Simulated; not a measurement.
# H on the O site, positive in ZnO: vibrations of the impurity

Aim: the local vibrational modes of H on the O site, positive in ZnO, and how they hang on mass.

Method: DFT LDA, scalar-relativistic, plane waves, PAW; PAW set soft_1.

**1. The host crystal**

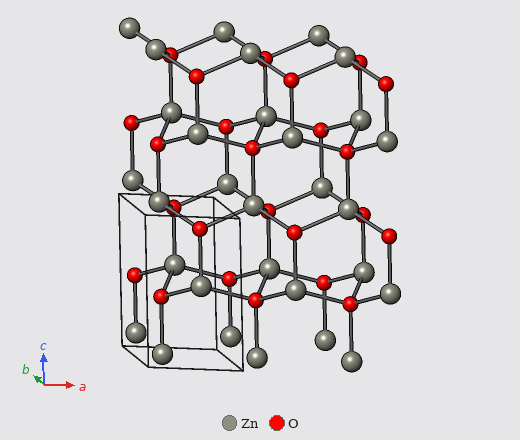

Start, viewed slightly off an axis; zinc grey, oxygen red. 3×2×2 cells are drawn. Some periodic images of atoms are drawn too.

**2. Relaxation of the host**

The host crystal is relaxed at the same level, and its lengths set those of the cells that follow.

input.yaml reads:

```yaml
crystal:
  lattice:
    - [3.25, 0.0, 0.0]
    - [-1.625, 2.8145825623, 0.0]
    - [0.0, 0.0, 5.21]
  atoms:
    - { symbol: Zn, position: [0.3333333333, 0.6666666667, 0.0] }
    - { symbol: Zn, position: [0.6666666667, 0.3333333333, 0.5] }
    - { symbol: O, position: [0.3333333333, 0.6666666667, 0.378] }
    - { symbol: O, position: [0.6666666667, 0.3333333333, 0.878] }
kpoints:
  mp_grid: { grid: [12, 12, 6] }
hamiltonian:
  xc: lda
  pseudopotentials: { kind: paw, paw: { folder: soft_1 }, xc_functional: pbe }
scf:
  occupations: { method: gaussian, width: 0.02 }
output:
  forces: true
  stress: true
  eigenvalues: true
relax:
  adjacent_minimum: "off"
  f_tol: 0.002
  max_steps: 60
  cell: { stress_tol: 0.02 }
```

Started as:

```
$ dft run input.yaml --threads 16 --pin off --max-ram 40960MiB --backend cpu --events-out ev --progress --plain --runs-dir out
```

Numbers of over 12 decimals in the logs are rounded to 6 here.

The log of the run:

```text
The last accepted step is kept in <dir> (removed where the run ends without a failure and the disk answers)
Engine: dft, aarch64-unknown-linux-gnu
Pseudopotentials: kind: paw
Pseudopotential: Zn, paw, valence charge 12, recommended cutoff 420 eV (normal), soft_1/Zn.paw
Pseudopotential: O, paw, valence charge 6, recommended cutoff 420 eV (normal), soft_1/O.paw
Functional definition: SPW92
[...]
cell:  # Å, volume = 45.3346 Å³
    - [3.187225, 0.0, -1.4457890772078625e-17]
    - [-1.593612, 2.760217, 7.228945386039317e-18]
    - [-2.317711105308368e-17, 0, 5.153160]
  atoms:
    - { symbol: Zn, position: [0.333333, 0.666667, -0.000204346] }
    - { symbol: Zn, position: [0.666667, 0.333333, 0.499796] }
    - { symbol: O, position: [0.333333, 0.666667, 0.378204] }
    - { symbol: O, position: [0.666667, 0.333333, 0.878204] }
[key lines of the parts left out:]
SCF converged after 8 iterations
Free energy (F): -7603.955547 eV
Fermi energy:    7.883893 eV
P = ⅓ Tr σ = -0.0052 GPa (-0.052 kbar)
```

The job ended after 7.7 s (16 threads of Arm Neoverse V2, shared host; peak memory 0.65 GiB; 88 s of CPU time).

The steps of the relaxation:

```csv
step,energy less that of the first step (eV),largest force component (eV/Å),pressure (GPa),volume (Å³)
1,0.0000,0.0793,-7.19,47.66
2,-0.0467,0.0620,-3.55,46.44
3,-0.0634,0.0112,0.34,45.30
4,-0.0631,0.0099,0.00,45.40
5,-0.0631,0.0049,0.00,45.39
6,-0.0631,0.0001,0.00,45.39
7*,-0.0566,0.0003,-0.21,45.39
8,-0.0569,0.0004,0.00,45.33
9*,-0.0567,0.0003,-0.01,45.33
```

Relaxation steps marked * repeat the geometry before them on a plane-wave basis chosen anew for their cell, so energy and pressure can jump there.

Forces are held to the 12 operations that the run works with; a distortion that breaks them can't arise in this run.

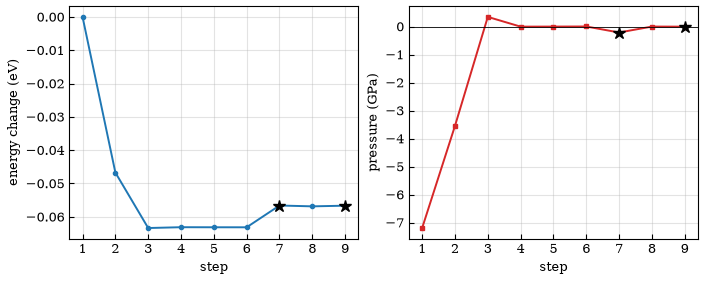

Energy and pressure along the relaxation. Stars mark steps on a basis chosen anew.

```
conventional cell, symmetrised  before  after  change
                         a (Å)   3.250  3.187  -1.9 %
                         b (Å)   3.250  3.187  -1.9 %
                         c (Å)   5.210  5.153  -1.1 %
              volume (Å³/atom)   11.91  11.33  -4.9 %
```

Final coordinates:

```xyz
4
Lattice="3.1872 0.0000 0.0000 -1.5936 2.7602 0.0000 0.0000 0.0000 5.1532" Properties=species:S:1:pos:R:3 pbc="T T T"
Zn    0.0000    1.8401   -0.0011
Zn    1.5936    0.9201    2.5755
O     0.0000    1.8401    1.9489
O     1.5936    0.9201    4.5255
```

Numbers from this step:

| Property | Result |
| --- | --- |
| pressure | -0.005208 GPa |
| gap on the k-mesh | 0.7938 eV |
| volume per atom | 11.33 Å³ |

The largest force component left is 0.35 meV/Å.

(Part 1 of 3 ends here.)

[Logs are printed without paths, hosts, clocks, repeated set-up lines and the standing remarks that a program may print on its own settings, such as how far it seeks lower states.]

[Hosts, paths, dates, database ids (printed as entryN), source tags and the programs' standing remarks are cut or masked in the printed files.]
